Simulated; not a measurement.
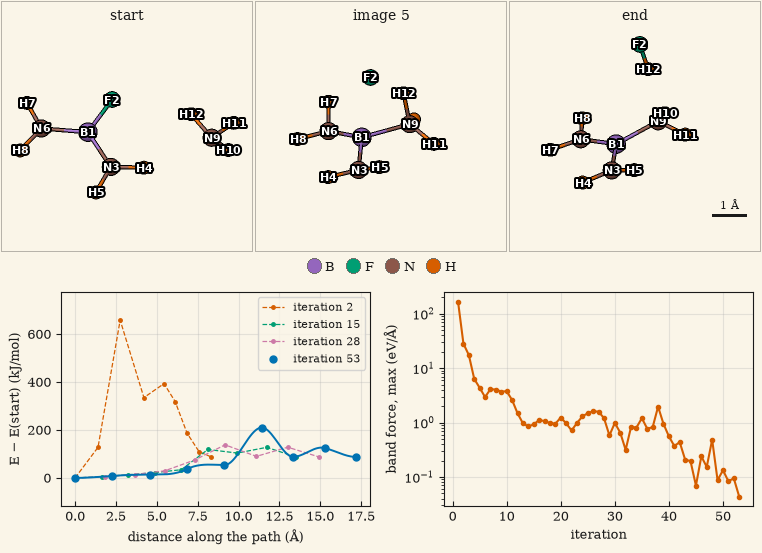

A search for the minimum-energy path of BN3H7F, made up at the start of BN₂H₄F and NH$_{3}$ by the nudged elastic band. Images are numbered from 0 (start) to 8 (end). The plot follows the band through its iterations. A ball-and-stick model, seen at a tilt.

Method: RHF/6-31G*. Set-up: 7 movable images; climbing image; force threshold 0.05 eV/Å; iteration limit 60; starting path through a guess of the saddle point.

> How did the profile develop, and is the result final?

The run is converged, with reservations. The band converged in 53 iterations. The largest component of the band force went from 170 to 0.044 eV/Å. The climbing image converged on the top of the path. Its vibrational analysis gives one imaginary mode (929i cm⁻¹), as a transition state must have. The first iteration put the highest image at 3363.9 kJ/mol. The highest point, image 5, lies 210.1 kJ/mol above the start and 122.7 kJ/mol above the end; the end is at +87.4 kJ/mol relative to the start. The profile has 2 maxima (images 5, 7) with a dip at image 6 (+87.8 kJ/mol), so the process runs in steps.

Limits of the set-up: the start holds two separate molecules, 2.3 Å apart at their closest, whose relative position is a soft coordinate and is computed without a dispersion correction; Hartree-Fock leaves out electron correlation.

Timing: of two timed runs behind this, the shorter needed 96 s of wall time and the longer 9.1 min, on one thread of Arm Neoverse V2. Launch command: `dft run input.yaml --threads 1 --pin off --max-ram 2048MiB --backend cpu --events-out ev --progress --plain --runs-dir out`. The hosts were shared, and the program was a development build.
